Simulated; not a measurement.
# C3H6O (cyclopropanol) at B3LYP/6-31G(d) (Cartesian functions)

What is the energy change on altering one bond length of C3H6O (cyclopropanol) at B3LYP/6-31G* (Cartesian functions)? 

The results are computed with an electronic-structure code.

45 further runs of the same task are left out: 45 set aside as unsound or not needed. Runs told in other sessions of the task aren't counted.

### Step 1. The structure to begin with

C3H6O: 10 atoms, total charge 0, spin state singlet. As SMILES, `OC1CC1`. Geometry: relaxed at PBE0-D4/def2-TZVP. This is one conformer, not always the lowest.

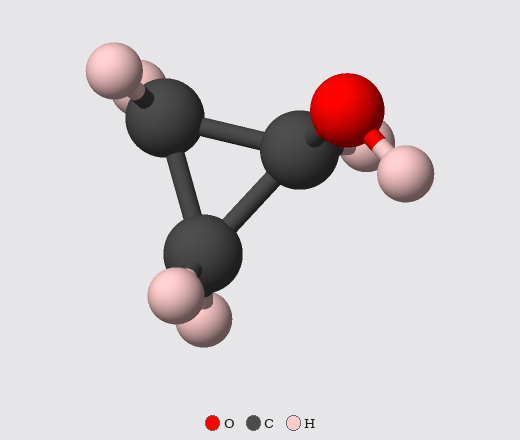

Viewed from a chosen angle; oxygen red, carbon dark grey, hydrogen pink.

### Step 2. The energy at B3LYP/6-31G(d) (Cartesian functions)

Contents of molecule.yaml:

```yaml
crystal:
  periodic: [false, false, false]
  atoms:
    - {symbol: O, position_ang: [-0.629730, 1.024550, -1.228680]}
    - {symbol: C, position_ang: [-0.551460, 0.357980, -0.008220]}
    - {symbol: C, position_ang: [0.184610, -0.941840, 0.071850]}
    - {symbol: C, position_ang: [0.787530, 0.320620, 0.629880]}
    - {symbol: H, position_ang: [-1.263000, 0.560590, -1.782990]}
    - {symbol: H, position_ang: [-1.414620, 0.488780, 0.641340]}
    - {symbol: H, position_ang: [-0.170770, -1.699780, 0.759090]}
    - {symbol: H, position_ang: [0.608360, -1.318730, -0.850920]}
    - {symbol: H, position_ang: [0.854450, 0.438620, 1.703810]}
    - {symbol: H, position_ang: [1.594630, 0.769200, 0.064850]}
basis:
  gaussian:
    orbitals: "6-31G*"
magnetization:
  spin_polarized: false
hamiltonian:
  xc: {name: B3LYP}
accuracy: high
output: {orbitals: {seedname: orbitals}}
```

Command:

```
$ dft run molecule.yaml --threads 1 --pin off --max-ram 3480MiB --events-out events.jsonl --progress --plain --runs-dir runs
```

The log of the run:

```text
Warning: RAYON_NUM_THREADS=1 ignored (pool sized by the plan → 1); use --threads N
Functional definition: B3LYP
  name "B3LYP"
  parameter a0 = 0.2
  parameter ax = 0.72
  parameter ac = 0.81
  exchange = (1 - a0 - ax)*slater_x + ax*b88_x + a0*exact_x
  correlation = (1 - ac)*vwn_rpa_c + ac*lyp_c
1720 factors; integrals over basis functions are off by at most 3.4e-9 eV
mean field evaluation 1: about -5248.3254 eV, gradient 5.4e1 eV
mean field evaluation 2: about -5245.1945 eV, gradient 6.8e1 eV
mean field evaluation 4: about -5254.5574 eV, gradient 2.8e0 eV
mean field evaluation 8: about -5254.5630 eV, gradient 4.9e-2 eV
mean field evaluation 16: about -5254.5630 eV, gradient 4.5e-6 eV
mean field -5254.56302688 eV, -193.1016295671 hartree, gradient 5.4e-8 eV, S^2 0.000000; 0 other end points of the search recorded, 0 dependent functions left out
reference -5254.56305813 eV, -193.1016307155 hartree; 16, 16 occupied and 56, 56 virtual orbitals, 1720 factors
Total energy: -5254.56305813 eV, -193.1016307155 hartree
```

Run time: 4.8 s. Hardware: 1 thread of Arm Neoverse V2, shared host; peak memory 0.21 GiB.

### Step 3. The distorted shape

Contents of molecule.yaml:

```yaml
basis:
  gaussian: {orbitals: "6-31G*"}
crystal:
  periodic: [false, false, false]
  atoms:
    - symbol: O
      position_ang: [-0.500239, 1.004927, -1.326127]
    - symbol: C
      position_ang: [-0.421969, 0.338357, -0.105667]
    - symbol: C
      position_ang: [0.314101, -0.961463, -0.025597]
    - symbol: C
      position_ang: [0.917021, 0.300997, 0.532433]
    - symbol: H
      position_ang: [-1.133509, 0.540967, -1.880437]
    - symbol: H
      position_ang: [-1.414620, 0.488780, 0.641340]
    - symbol: H
      position_ang: [-0.041279, -1.719403, 0.661643]
    - symbol: H
      position_ang: [0.737851, -1.338353, -0.948367]
    - symbol: H
      position_ang: [0.983941, 0.418997, 1.606363]
    - symbol: H
      position_ang: [1.724121, 0.749577, -0.032597]
total_charge: 0
output: {orbitals: {seedname: orbitals}}
hamiltonian: {xc: {name: B3LYP}}
accuracy: high
```

Command:

```
$ dft run molecule.yaml --threads 1 --pin off --max-ram 3480MiB --events-out events.jsonl --progress --plain --runs-dir runs
```

The log of the run (excerpt; [...] marks lines left out):

```text
Warning: RAYON_NUM_THREADS=1 ignored (pool sized by the plan → 1); use --threads N
[... 7 set-up lines as earlier in the session ...]
1724 factors; integrals over basis functions are off by at most 3.4e-9 eV
mean field evaluation 1: about -5247.8569 eV, gradient 5.5e1 eV
mean field evaluation 2: about -5243.9638 eV, gradient 7.0e1 eV
mean field evaluation 4: about -5254.2501 eV, gradient 3.0e0 eV
mean field evaluation 8: about -5254.2569 eV, gradient 8.0e-2 eV
mean field evaluation 16: about -5254.2570 eV, gradient 7.2e-7 eV
mean field -5254.25695958 eV, -193.0903818012 hartree, gradient 3.2e-8 eV, S^2 0.000000; 0 other end points of the search recorded, 0 dependent functions left out
reference -5254.25699158 eV, -193.0903829772 hartree; 16, 16 occupied and 56, 56 virtual orbitals, 1724 factors
Total energy: -5254.25699158 eV, -193.0903829772 hartree
```

Wall time 4.5 s (1 thread of Arm Neoverse V2, shared host); peak memory 0.22 GiB.

### Step 4. Summary of results

At B3LYP/6-31G* (Cartesian functions):

| quantity | value |
| --- | --- |
| first shape: total energy | -193.10163 Eh |
| first shape: HOMO energy | -6.93 eV |
| first shape: LUMO energy | 2.28 eV |
| first shape: HOMO–LUMO gap | 9.21 eV |
| distorted shape: total energy | -193.09038 Eh |
| distorted shape: HOMO energy | -6.95 eV |
| distorted shape: LUMO energy | 2.10 eV |
| distorted shape: HOMO–LUMO gap | 9.04 eV |
| energy change with the C2–H6 bond stretched from 1.088 to 1.251 Å | 0.306 eV |

What this shows: With the C2–H6 bond stretched from 1.088 to 1.251 Å the energy rises by 0.31 eV (29.5 kJ/mol). The first shape isn't relaxed at this level, so the change isn't measured from a minimum.
